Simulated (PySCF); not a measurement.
## NMR shielding calculation of C₆H₇NO

C₆H₇NO (2-pyridinemethanol), SMILES OCc1ccccn1, computed with GIAO KT3/pcSseg-1 NMR shielding, non-relativistic, gas phase (PySCF 2.14.0).

The geometry comes from this level: GFN2-xTB, MD frame at 3724.5 fs, 300 K. Figures and captions count atoms from 1; the log counts them from 0 in places.

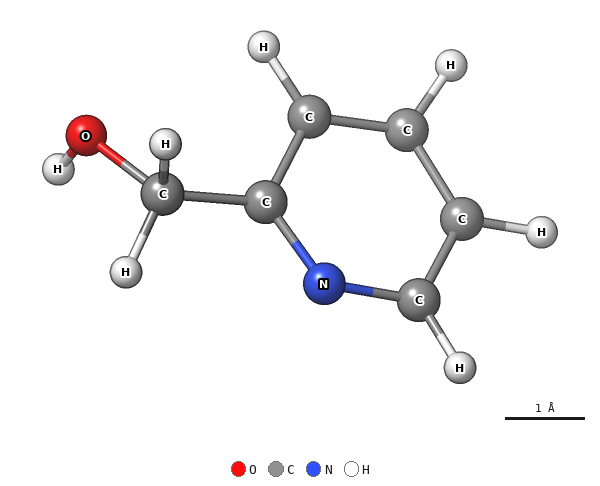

Figure 1. The structure as given in the input (ball-and-stick view, seen at a tilt). Bond lengths as drawn: C–C 1.37 to 1.47 Å, C–H 1.06 to 1.13 Å, C–N 1.32 Å, C–O 1.42 Å and H–O 0.97 Å.

**Input**
```
{"job": {"kind": "nmr", "xc": "KT3", "basis": "pcSseg-1", "pop": false}, "charge": 0, "multiplicity": 1}
O      0.521849    -2.430842     1.382335
C      0.283121    -2.438176    -0.022040
C     -0.660717    -1.424748    -0.508298
C     -0.712093    -0.110667     0.070758
C     -1.611412     0.786088    -0.448356
C     -2.283473     0.431566    -1.598626
C     -2.181766    -0.849098    -2.176539
N     -1.306412    -1.680651    -1.634890
H     -0.204305    -2.762359     1.934996
H     -0.024309    -3.489930    -0.285562
H      1.273457    -2.209053    -0.318769
H     -0.075781     0.113635     0.908253
H     -1.559854     1.832418    -0.222657
H     -2.955457     1.115771    -2.108694
H     -2.597178    -1.158587    -3.129020
```

The first line tells a small driver script what to run in PySCF; the rest is the geometry in Å.

Run on 1 CPU thread, shared host.

Launched with:
```bash
OMP_NUM_THREADS=1 python <driver script> task.json out
```

**Output**
```
coarse grid: 13008 points
cycle   1  E = -368.2221616836  dE =  1.201e+00  |g| = 8.095e-01  |ddm| = 3.733e+00
cycle   2  E = -367.9501284051  dE =  2.720e-01  |g| = 1.406e+00  |ddm| = 2.626e+00
cycle   3  E = -368.3511774341  dE = -4.010e-01  |g| = 1.594e-01  |ddm| = 1.975e+00
cycle   4  E = -368.3563642538  dE = -5.187e-03  |g| = 6.606e-02  |ddm| = 2.565e-01
cycle   5  E = -368.3571727318  dE = -8.085e-04  |g| = 3.701e-02  |ddm| = 1.080e-01
cycle   6  E = -368.3575339795  dE = -3.612e-04  |g| = 1.051e-02  |ddm| = 4.457e-02
cycle   7  E = -368.3575619623  dE = -2.798e-05  |g| = 2.343e-03  |ddm| = 1.293e-02
cycle   8  E = -368.3575629741  dE = -1.012e-06  |g| = 1.205e-03  |ddm| = 3.119e-03
final grid: 127056 points
cycle   9  E = -368.3783101412  dE = -2.478e-04  |g| = 1.507e-02  |ddm| = 7.758e-02
cycle  10  E = -368.3782119727  dE =  9.817e-05  |g| = 2.729e-02  |ddm| = 3.913e-02
cycle  11  E = -368.3783470556  dE = -1.351e-04  |g| = 2.925e-03  |ddm| = 2.727e-02
cycle  12  E = -368.3783487957  dE = -1.740e-06  |g| = 1.519e-03  |ddm| = 4.705e-03
cycle  13  E = -368.3783494177  dE = -6.220e-07  |g| = 2.826e-04  |ddm| = 1.655e-03
cycle  14  E = -368.3783494392  dE = -2.149e-08  |g| = 7.481e-05  |ddm| = 4.058e-04
cycle  15  E = -368.3783494401  dE = -9.400e-10  |g| = 3.851e-05  |ddm| = 1.016e-04
cycle  16  E = -368.3783494405  dE = -3.993e-10  |g| = 1.078e-05  |ddm| = 4.981e-05
```

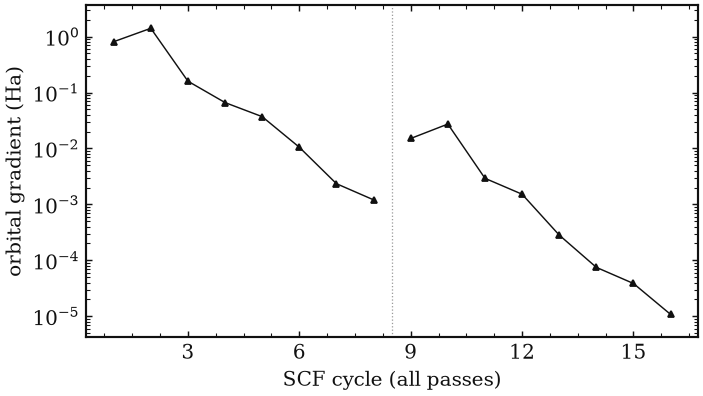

Figure 2. Convergence of the self-consistent field: orbital gradient against the SCF cycle. The dotted line marks the change from a coarse to the final integration grid. The first 8 cycles use a coarse grid, the final grid takes over at cycle 9, and the field converges after 16 cycles in all.

```
converged SCF energy = -368.3783494405

GIAO shielding tensors (ppm)
atom      isotropic    diamagn.    paramagn.     s11        s22        s33       span
  0 O      276.787     389.713    -112.926    261.249    272.767    296.344     35.095
  1 C      112.755     239.724    -126.969     85.359    109.892    143.013     57.654
  2 C       29.554     258.632    -229.078    -63.296     13.226    138.732    202.028
  3 C       62.381     256.216    -193.835    -40.733     47.080    180.796    221.529
  4 C       61.882     254.468    -192.587    -40.366     49.664    176.347    216.713
  5 C       63.513     254.203    -190.690    -37.817     53.985    174.370    212.186
  6 C       41.351     256.318    -214.967    -63.128     48.480    138.701    201.830
  7 N      -79.605     328.884    -408.490   -380.698   -133.702    275.585    656.283
  8 H       30.767      31.555      -0.788     24.422     27.277     40.601     16.179
  9 H       25.760      26.005      -0.245     20.067     26.017     31.197     11.131
 10 H       26.737      29.871      -3.133     22.775     27.499     29.937      7.161
 11 H       23.995      34.982     -10.987     20.507     22.401     29.076      8.570
 12 H       24.274      32.720      -8.446     20.898     24.884     27.040      6.141
 13 H       24.944      29.580      -4.635     21.876     25.551     27.406      5.531
 14 H       22.741      29.125      -6.383     19.356     22.834     26.034      6.678
```

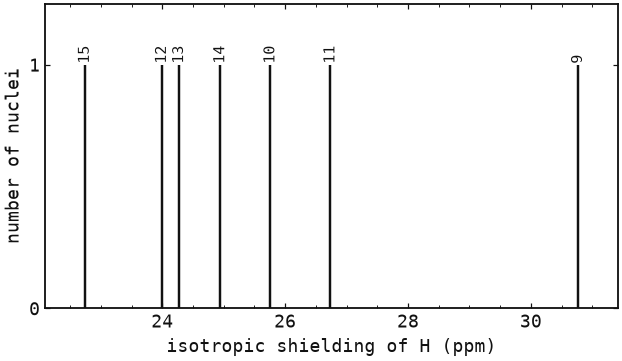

Figure 3. Isotropic shieldings of the hydrogen nuclei in this fixed geometry, labelled by atom number; shielding grows to the right, so chemical shift grows to the left. The least shielded is H15 (22.7 ppm), the most shielded H9 (30.8 ppm).

**Summary**

```json
{"quantity": "outcome", "value": "converged"}
{"quantity": "total energy", "value": "−368.378349 hartree"}
{"quantity": "HOMO", "value": "−5.70 eV"}
{"quantity": "LUMO", "value": "−1.63 eV"}
{"quantity": "dipole moment", "value": "1.61 D"}
{"quantity": "isotropic shielding, O", "value": "276.8 ppm"}
{"quantity": "isotropic shielding, C", "value": "29.6 to 112.8 ppm"}
{"quantity": "isotropic shielding, N", "value": "−79.6 ppm"}
{"quantity": "isotropic shielding, H", "value": "22.7 to 30.8 ppm"}
{"quantity": "wall time", "value": "51 s"}
{"quantity": "peak memory", "value": "0.67 GiB"}
```

Hardware: one thread of Arm Neoverse N1. The machine was shared with other jobs.
